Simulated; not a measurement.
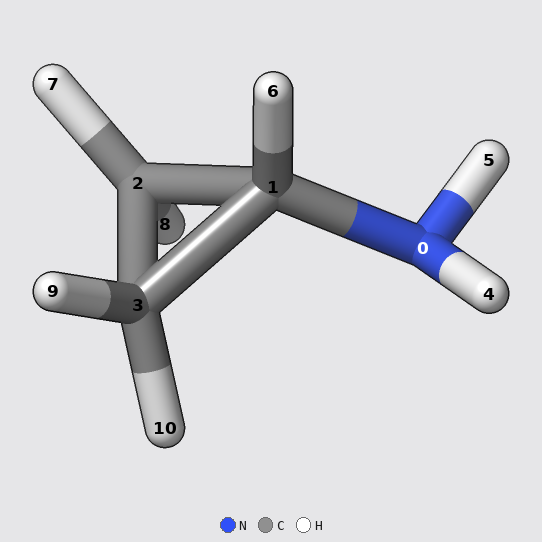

The structure as it stands in the input. Atoms are numbered from 0, in the order of the input.

The calculation was set up as follows.

```yaml
crystal:
  periodic: [false, false, false]
  atoms:
    - {symbol: N, position_ang: [-1.135522, 0.917283, -0.437489]}
    - {symbol: C, position_ang: [0.169602, 0.484596, -0.035747]}
    - {symbol: C, position_ang: [0.236429, -0.640950, 0.946444]}
    - {symbol: C, position_ang: [0.601350, -0.873270, -0.489400]}
    - {symbol: H, position_ang: [-1.110661, 1.345610, -1.354472]}
    - {symbol: H, position_ang: [-1.508495, 1.599295, 0.211119]}
    - {symbol: H, position_ang: [0.960543, 1.230862, 0.044523]}
    - {symbol: H, position_ang: [1.026737, -0.632344, 1.686417]}
    - {symbol: H, position_ang: [-0.711622, -1.038943, 1.285136]}
    - {symbol: H, position_ang: [1.643534, -1.025014, -0.740492]}
    - {symbol: H, position_ang: [-0.106597, -1.424125, -1.095440]}
basis:
  gaussian: {orbitals: "6-31G*"}
hamiltonian: {xc: {name: r2SCAN}}
md: {timestep: 1 fs, n_steps: 30, ensemble: nvt_langevin, temperature: 1000, initial_velocities: maxwell_boltzmann, friction: 0.01, seed: 798}
```

It was started with:

```sh
dft run in.yaml --threads 4 --pin off --events-out ev --progress --plain --max-ram 10444MiB
```

What the program printed (its end):

```
mean field -4710.11086636 eV, -173.0933817109 hartree, gradient 1.1e-5 eV, S^2 0.000000; 1 other end points of the search recorded, 0 dependent functions left out
the calculation of the forces begins
reference -4710.11087269 eV, -173.0933819434 hartree; 16, 16 occupied and 58, 58 virtual orbitals, 989 factors
md step    30: t =    30.00 fs  T =   657.5 K  F+E_penalty+E_count = -4710.11086636 eV  E_kin = 0.934934 eV  (46 SCF iters)
Total energy: -4710.11087269 eV, -173.0933819434 hartree
Atom 0 at    -1.274198     0.916626    -0.643646 Å, force     3.555535     0.026425    -2.427346 eV/Å
Atom 1 at     0.012039     0.535562    -0.018653 Å, force     0.784813     0.257991    -0.453690 eV/Å
Atom 2 at     0.155978    -0.463909     1.032163 Å, force    -0.329215    -0.947815     0.629755 eV/Å
Atom 3 at     0.650117    -0.898765    -0.280732 Å, force    -1.518533     1.230122    -0.687202 eV/Å
Atom 4 at    -0.865947     1.621011    -1.343374 Å, force    -1.787364    -1.074238     0.976569 eV/Å
Atom 5 at    -1.969588     1.351356    -0.089736 Å, force    -0.379653     0.809647     1.230633 eV/Å
Atom 6 at     0.835224     1.315809     0.038281 Å, force    -1.031217    -0.615762    -0.210738 eV/Å
Atom 7 at     0.711957    -0.420131     1.925689 Å, force     1.509542     0.814891     0.838928 eV/Å
Atom 8 at    -0.693106    -0.995114     1.328150 Å, force    -1.964310    -0.769351     0.079455 eV/Å
Atom 9 at     1.637866    -0.973493    -0.605807 Å, force     2.050258     0.398764     0.093443 eV/Å
Atom 10 at     0.087136    -1.622128    -0.840135 Å, force    -0.889855    -0.130673    -0.069808 eV/Å
Dipole moment:     0.059922     0.250596     0.125735 e Å
```

The run converged.

Cost: a run of the calculation behind this (11 atoms in its input) took 29 s of wall time on 4 threads of Arm Neoverse V2. The host was shared with other jobs. The program was a development build.
